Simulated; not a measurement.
# The potential step between two gates: 2H-MoSTe bilayer, 2H (AA')

Two oppositely charged gates put a neutral stack in a displacement field D. The voltage between them is D/ε₀ times an electrical distance, shorter than the real one because the stack screens.

Set-up. Plane waves with PAW datasets (the program's set soft_2), PBE-D3(BJ); isolated slab, charged sheets 4 Å from the outer atoms behind model barriers, atoms held. Voltages count from the uncharged case.

```
  run  D/ε₀ (V/nm)  step in an electron's potential, upper less lower gate (eV)
run 1       −3.619                                                       −2.198
run 2       −1.810                                                       −1.088
run 3        0.000                                                        0.000
run 4        1.810                                                        1.073
run 5        3.619                                                        2.137
run 6        5.428                                                            ?
```

Q: Estimate the withheld value from the rows shown.

A least-squares line through the 5 rows shown has slope 0.5985 and intercept −0.0152; no row lies more than 0.017 eV off it. The size of the slope, 0.598 nm, is the electrical distance; the sheets are 1.783 nm apart, and screening reaches beyond the outer atoms. At 5.428 it gives 0.5985 × 5.428 + (−0.0152) = 3.233 eV, beyond the rows fitted. Rounding and scatter of the rows alone allow about ±0.025 eV there.

The run itself gives 3.194 eV: a miss of −0.039 eV, or 1.2 % of the value. Screening changes with the field.

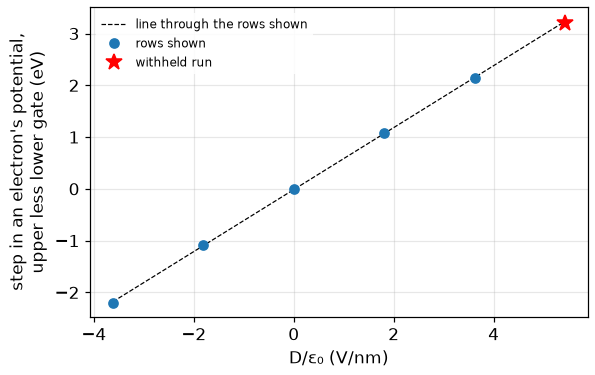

The fit and the withheld run.

Caveats: The gates are model sheets, not atoms. Spin-orbit coupling is left out, which changes the bands of elements this heavy.

Wall times in the study that this comes from, which may hold more runs than are used here (PBE-D3(BJ), TeMoS, 6 atoms, cutoff 420 eV), all on 4 threads of Intel Xeon 6975P-C (Granite Rapids), shared host:

| run | k-mesh | runs | wall time |
| --- | --- | --- | --- |
| cell relaxation | 12×12×1 | 1 | 63 s |
| SCF, bands and DOS | 24×24×1 | 3 | 52 to 60 s each |
| SCF and bands | 24×24×1 | 3 | 50 to 57 s each |

[Logs are printed without paths, hosts, clocks, repeated set-up lines and the standing remarks that a program may print on its own settings, such as how far it seeks lower states.]
